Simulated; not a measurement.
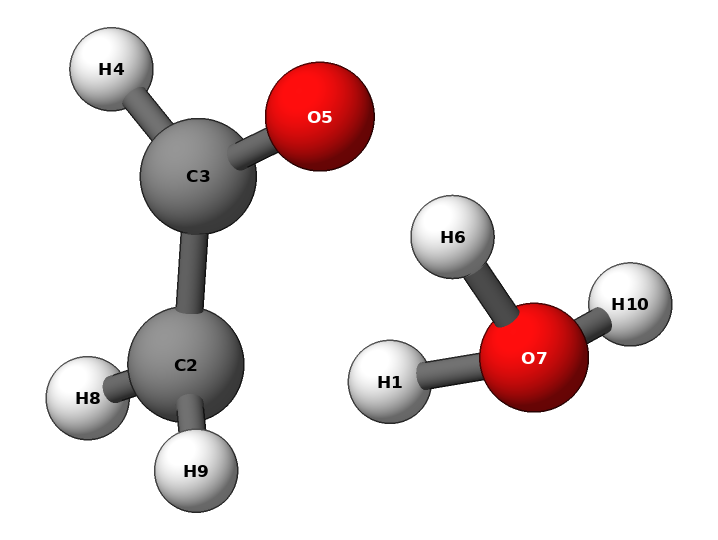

The questions are on Mulliken charges. The computed structure is the end point of a PBE0-D4/def2-TZVP saddle-point search. Properties computed with RKS PBE0-D4/def2-TZVP.

> Which atom carries the highest charge (most positive or least negative)?

H6 (0.36 e).

> And the lowest?

O7 (−0.58 e).

List the Mulliken charges.

```json
{"atom": "H1", "value (e)": "0.32"}
{"atom": "C2", "value (e)": "−0.55"}
{"atom": "C3", "value (e)": "0.11"}
{"atom": "H4", "value (e)": "0.10"}
{"atom": "O5", "value (e)": "−0.40"}
{"atom": "H6", "value (e)": "0.36"}
{"atom": "O7", "value (e)": "−0.58"}
{"atom": "H8", "value (e)": "0.13"}
{"atom": "H9", "value (e)": "0.18"}
{"atom": "H10", "value (e)": "0.33"}
```

Mulliken values depend strongly on the basis set and can even reverse the polarity of a bond.

Timing: the run behind this (10 atoms in its input) needed 40 s of wall time on 4 threads (processor not recorded). The program was a development build.
